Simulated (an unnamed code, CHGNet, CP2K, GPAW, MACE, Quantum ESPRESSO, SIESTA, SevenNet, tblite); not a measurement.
## AlP(100) slab, H on both faces (90 atoms) in tblite

Wanted: tblite inputs and outputs for AlP(100) slab, H on both faces (90 atoms), checked against a plane-wave reference.

Main program and level: tblite 0.8.0; the method is named at each step.

## 1. Set-up

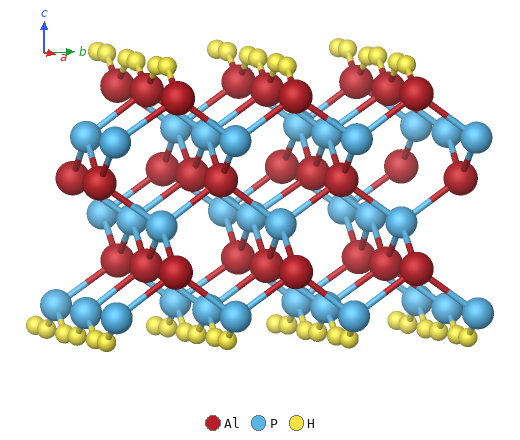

The cell as given, from the side, with the c axis up (aluminium red, phosphorus blue, hydrogen yellow). Bonds to atoms that aren't drawn are left out. Some periodic images of atoms are drawn too.

The cell holds 90 atoms: 27 Al, 27 P and 36 H. Its edges and angles: a = 11.589 Å, b = 11.589 Å, c = 18.561 Å, α = 90.0°, β = 90.0°, γ = 90.0°. It derives from AlP (zinc-blende). Zinc-blende AlP (a = 5.463 Å), (100) slab of 6 atomic planes, 3 x 3 surface cells, H on the broken bonds of both faces, 10 Å of vacuum; displaced by a Gaussian of 0.02 Å. Then every atom was moved at random, 0.02 Å r.m.s. a Cartesian component (hydrogen 0.6 of that). Regions: slab, 54 atoms (27 Al and 27 P); hydrogen, 36 atoms (36 H). Vacuum lies along c.

The yardstick, on the same geometry:

| Item | Value |
| --- | --- |
| method | Kohn-Sham DFT, PBE, PAW, plane waves (unnamed code); cutoff 420 eV, Γ point, fermi-dirac smearing of 0.05 eV; PAW set soft_2 |
| r.m.s. force component | 0.5113 eV/Å |
| longest force | 2.23 eV/Å |
| SCF cycles | 18 |
| time | 13 s on 8 threads of Arm Neoverse V2, shared host |
| CPU time | 93 s |

## 2. GFN1-xTB

Method: GFN1-xTB tight binding, diagonalisation.

Input file run.py:

```python
import numpy as np
from ase.io import read
from tblite.ase import TBLite

atoms = read("structure.xyz")
atoms.calc = TBLite(method="GFN1-xTB", electronic_temperature=580, accuracy=1.0, max_iterations=250, mixer_damping=0.1, verbosity=1)
energy = atoms.get_potential_energy()
forces = atoms.get_forces()
print(f"energy {energy:.6f} eV")
print("forces (eV/A)")
for i, (a, f) in enumerate(zip(atoms, forces)):
    print(f"{i:4d} {a.symbol:2s} {f[0]:10.5f} {f[1]:10.5f} {f[2]:10.5f}")
print("charges (e)")
print(np.array2string(atoms.get_charges(), precision=4, suppress_small=True, max_line_width=110, threshold=100000))
```

Input file structure.xyz:

```xyz
90
Lattice="11.58877 0.00000 0.00000 0.00000 11.58877 0.00000 0.00000 0.00000 18.56080" Properties=species:S:1:pos:R:3 pbc="T T T"
Al 3.08111 1.96464 7.17152
P 3.07717 3.82429 5.85742
Al 1.17939 3.88328 9.88957
P 1.21427 1.94506 8.53203
Al 3.08690 1.95700 12.62190
P 3.05410 3.85083 11.28385
Al 3.12120 5.81976 7.21700
P 3.08794 7.72600 5.81937
Al 1.14787 7.71592 9.91351
P 1.15772 5.85117 8.56340
Al 3.08342 5.84561 12.69614
P 3.14345 7.77120 11.30872
Al 3.06917 9.70641 7.17208
P 3.05758 11.58657 5.80285
Al 1.18101 11.53071 9.87546
P 1.18171 9.67685 8.57862
Al 3.09930 9.61926 12.63916
P 3.07473 11.54299 11.23949
Al 6.96972 1.92003 7.21662
P 6.97412 3.91457 5.81547
Al 5.00391 3.89267 9.92297
P 5.01481 1.95514 8.55374
Al 6.97737 1.94332 12.69503
P 6.92510 3.88212 11.28237
Al 6.94909 5.80041 7.15575
P 6.96879 7.69228 5.84944
Al 5.03011 7.75520 9.91833
P 5.02686 5.78419 8.59309
Al 6.97818 5.80783 12.65568
P 6.88628 7.75254 11.28237
Al 6.96288 9.61045 7.17264
P 6.94457 0.00139 5.76721
Al 5.02292 0.04589 9.86562
P 4.96903 9.61648 8.55115
Al 6.98305 9.69401 12.63248
P 6.95825 0.00012 11.26344
Al 10.77999 1.93706 7.21069
P 10.81626 3.85048 5.80693
Al 8.90307 3.84828 9.96270
P 8.91084 1.94008 8.54632
Al 10.85288 1.98678 12.64751
P 10.78694 3.84782 11.28589
Al 10.81035 5.78488 7.17579
P 10.81765 7.64697 5.77074
Al 8.88928 7.71592 9.92316
P 8.85741 5.77828 8.56395
Al 10.82739 5.76321 12.65048
P 10.79413 7.74280 11.29202
Al 10.83388 9.64533 7.22052
P 10.83318 0.03059 5.81027
Al 8.85394 11.54995 9.91704
P 8.90887 9.63201 8.57101
Al 10.79934 9.65773 12.68297
P 10.85126 11.56246 11.29350
H 4.22005 3.85790 4.96817
H 1.90264 3.86636 4.98246
[... 30 atom lines left out ...]
H 0.37779 0.00093 5.02534
H 9.65750 11.58309 4.99601
H 0.51095 9.68450 13.56813
H 9.50175 9.64800 13.51913
```

The run is started by

```bash
$ OMP_NUM_THREADS=1 python run.py > output.txt
```

The log of the run:

```text
------------------------------------------------------------
  cycle        total energy    energy error   density error
------------------------------------------------------------
      1     -124.3630688891  -1.2466487E+02   3.8109365E-01
      2     -125.9001318398  -1.5370630E+00   3.0745411E-01
      3     -125.8924581380   7.6737018E-03   1.9094492E-01
      4     -125.8880481580   4.4099800E-03   9.3060029E-02
      5     -125.9674788064  -7.9430648E-02   5.0660309E-02
      6     -125.9157727753   5.1706031E-02   2.7668369E-02
      7     -125.9990425162  -8.3269741E-02   1.9344476E-02
      8     -126.0314619511  -3.2419435E-02   9.7580201E-03
      9     -126.0256171054   5.8448456E-03   7.0187803E-03
     10     -126.0335189840  -7.9018785E-03   2.3901538E-03
     11     -126.0337151360  -1.9615200E-04   1.0669296E-03
     12     -126.0337536858  -3.8549795E-05   7.7996318E-04
     13     -126.0336368950   1.1679072E-04   9.1789684E-04
     14     -126.0337541338  -1.1723875E-04   5.2158384E-04
     15     -126.0338156488  -6.1514965E-05   1.1566512E-04
     16     -126.0338181534  -2.5046165E-06   6.2479101E-05
     17     -126.0338188658  -7.1238010E-07   2.1468524E-05
     18     -126.0338188856  -1.9859698E-08   1.5962665E-05
------------------------------------------------------------
energy -3429.554898 eV
forces (eV/A)
   0 Al    0.31027   -0.74973    0.82691
   1 P    -0.18624    0.83182   -0.67328
   2 Al   -0.31168   -0.04723    0.65935
   3 P    -0.72716   -0.12738   -0.83974
   4 Al   -0.01922   -0.64383    0.30065
   5 P     0.21274    0.70394   -0.18823
   6 Al   -0.11142   -0.20537    0.50636
   7 P     0.07811    0.25897    0.38772
   8 Al    0.19572    0.43078    1.19640
   9 P    -0.04965   -0.46708   -1.31898
  10 Al    0.01502   -0.17745   -0.26767
  11 P    -0.69256   -0.83855   -0.75513
  12 Al    0.06779   -0.42377    0.67602
  13 P     1.03481    0.37631    0.40392
  14 Al   -0.21255    0.90410    1.09635
  15 P    -0.05921   -0.73065   -1.51902
  16 Al   -0.51895    0.63095    0.23195
  17 P     0.33177    0.41188    0.09421
  18 Al   -0.09353    0.14306    0.15730
  19 P    -0.43910   -0.67352    0.29668
  20 Al   -0.07842   -0.34664    0.87206
  21 P    -0.02455    0.21229   -1.23194
  22 Al   -0.35410   -0.01830   -0.40806
  23 P     0.18104   -0.17991   -0.15631
[...]
82 H    -1.07398    0.00742   -0.71473
  83 H     0.94948   -0.00567   -0.81650
  84 H    -2.48535   -0.13600    0.04905
  85 H     2.06665    0.02426    0.24732
  86 H    -0.78821    0.02483   -0.89777
  87 H     1.48322    0.01665   -0.39556
  88 H    -2.15873    0.01010    0.21042
  89 H     1.95151   -0.04929    0.35599
charges (e)
[ 0.0742 -0.0508  0.1898 -0.1604  0.2069 -0.1691  0.0644 -0.0667  0.1908 -0.1511  0.2012 -0.1726  0.0718
 -0.0658  0.1961 -0.1488  0.2116 -0.1777  0.0617 -0.0677  0.193  -0.1514  0.2081 -0.1741  0.0746 -0.055
  0.1987 -0.1513  0.2075 -0.173   0.0561 -0.0862  0.1919 -0.1579  0.2055 -0.1682  0.0729 -0.0706  0.1928
 -0.1486  0.2184 -0.1641  0.0702 -0.0845  0.1892 -0.1577  0.2038 -0.1717  0.0611 -0.0788  0.1878 -0.1492
  0.2027 -0.1807  0.04    0.0382 -0.0854 -0.0993  0.0432  0.0468 -0.0768 -0.0732  0.0557  0.0403 -0.091
 -0.0741  0.0507  0.0415 -0.0829 -0.0784  0.048   0.0461 -0.0909 -0.0792  0.0572  0.0515 -0.0696 -0.0984
  0.0493  0.0473 -0.0837 -0.1076  0.0519  0.0541 -0.0758 -0.091   0.0536  0.0458 -0.0787 -0.0741]
```

Banners, paths, timers and routine set-up lines are dropped from the logs unmarked, and long logs keep their key lines alone; longer cuts are marked.

Compared with the plane-wave run:

| Item | Value |
| --- | --- |
| r.m.s. force component | 0.8005 eV/Å |
| r.m.s. difference of force components | 652.1 meV/Å |
| longest difference of force vectors | 2458 meV/Å |
| force difference over r.m.s. force | 127.5 % |
| slope of forces against the reference's | 0.9123 |
| correlation of force components | 0.5828 |

Length of the force difference by element (eV/Å):

```csv
element,atoms,mean,most
Al,27,0.28,0.61
H,36,1.6,2.5
P,27,0.32,0.62
```

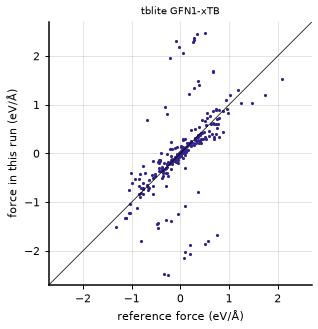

Force components against those of the reference; the line marks equality.

Local excerpt of 9 atoms (numbers count through the whole input) about H57, which bears the longest force; x, y, z are measured from there.

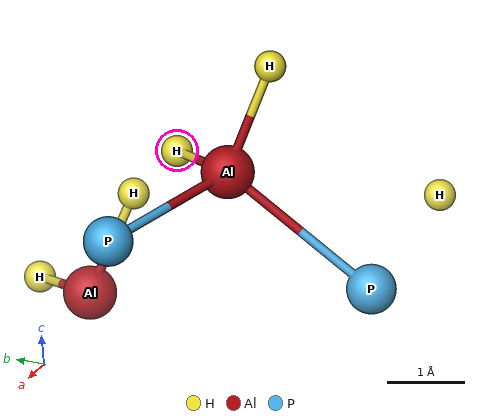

The atoms of the table, within 3.9 Å (arrows a, b, c point along x, y, z); some may hide others; the central atom is ringed.

```csv
atom,x,y,z,distance (Å),bonds,Mulliken charge (e),Fx,Fy,Fz (eV/Å)
H57,0.00,0.00,0.00,0.00,1,-0.09,-2.50,0.06,0.04
H69,1.26,-0.02,-0.02,1.26,1,-0.08,2.31,-0.08,0.21
Al5,-1.30,0.01,-0.92,1.60,4,0.21,-0.02,-0.64,0.30
H58,-2.59,-0.02,0.02,2.59,1,-0.10,2.36,-0.08,0.15
Al23,2.59,0.00,-0.85,2.72,4,0.21,-0.35,-0.02,-0.41
P6,-1.34,1.90,-2.26,3.24,4,-0.17,0.21,0.70,-0.19
P18,-1.32,-1.99,-2.31,3.32,4,-0.18,0.33,0.41,0.09
H66,-0.05,-3.86,-0.03,3.86,1,-0.07,-1.67,0.05,0.34
H70,3.86,0.00,-0.02,3.86,1,-0.08,-1.86,-0.03,0.30
```

Atoms are counted from 1 here, from 0 in the log.

Forces lie 128 % from the reference's.

The difference per atom is largest on H (1.6 eV/Å on average, against 0.32 on P).

## 3. Outcome

```
force difference from the reference : tblite GFN1-xTB, 128 %
```

What this shows: Tight binding differs by 128 % (tblite GFN1-xTB); it is another model, with fitted parameters of its own, and the xTB methods hold dispersion. tblite GFN1-xTB, at 128 %: too far off to be of use. Periodic xTB results under one method name differ between programs and library versions. Caps of real hydrogen don't mimic the fractional bonds of a polar compound, so surface states and strained caps may belong to the model. The electronic-structure runs sample only Γ, in a cell whose shortest periodic width is 12 Å, which is coarse for a cell with partly filled levels.

[Also dropped from logs without a mark: logging warnings of Python, and SIESTA's first energy breakdown and zero terms.]

[Logs are printed without paths, hosts, clocks, repeated set-up lines and the standing remarks that a program may print on its own settings, such as how far it seeks lower states.]

[Hosts, paths, dates, database ids (printed as entryN), source tags and the programs' standing remarks are cut or masked in the printed files.]

[This study's Quantum ESPRESSO runs used version 7.5.]
